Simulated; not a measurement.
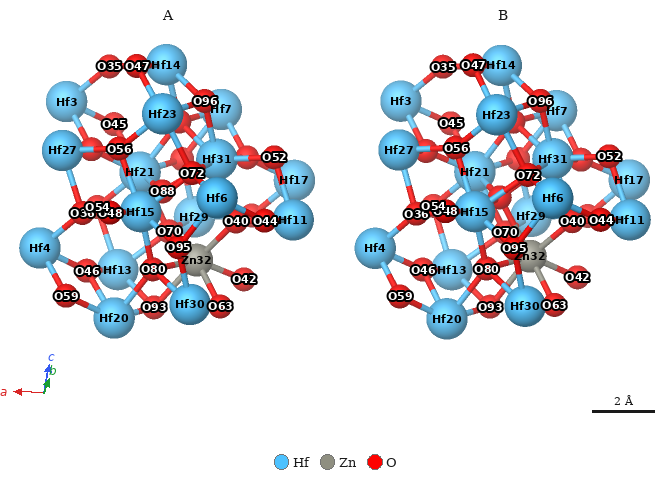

Two geometries of a defect cell of composition Hf$_{31}$ZnO$_{64}$ (cell charge +1), drawn at one scale. One is the start of a relaxation, the other its converged end. The picture is a ball-and-stick view of the atoms within 5.0 Å of the atom that moves most (axes of the cell of the calculation (origin shifted)), seen from a free direction.

These are results of an electronic-structure code, DFT, PBEsol, PAW, plane waves, not measurements. (plane-wave cutoff 420 eV; k-point mesh 1 × 1 × 1; mesh shifted by (0.25, 0.25, 0.25); collinear spin; atoms relaxed in a fixed cell; force threshold 0.03 eV/Å; at most 80 steps)

Q: Which of the two is the end point?

A: Structure A is the relaxed one. The largest move is that of an O atom, 0.24 Å roughly along [1 1 1]. Largest moves by element: O 0.24 Å, Zn 0.15 Å, Hf 0.08 Å. The cell doesn't change. Among the contacts that change: O–Zn 2.213 → 2.586 Å, Hf–O 2.264 → 2.111 Å, Hf–O 2.210 → 2.092 Å, Hf–O 2.297 → 2.195 Å. Bond angles that change, for instance: O–Zn–O 152.3° → 161.1°, Hf–O–Zn 106.3° → 113.5°, O–Zn–O 87.2° → 93.9°. The energy falls by 1.190 eV per cell of the calculation in 8 geometry steps. The largest force component goes from 1.6 to 0.024 eV/Å. Cost: 15 s on 1 × NVIDIA GB200 with 8 threads of Arm Neoverse-V2, peak memory 2.3 GiB.

Limits of the set-up: the cell is charged, on a uniform background, and energies carry no finite-size correction.
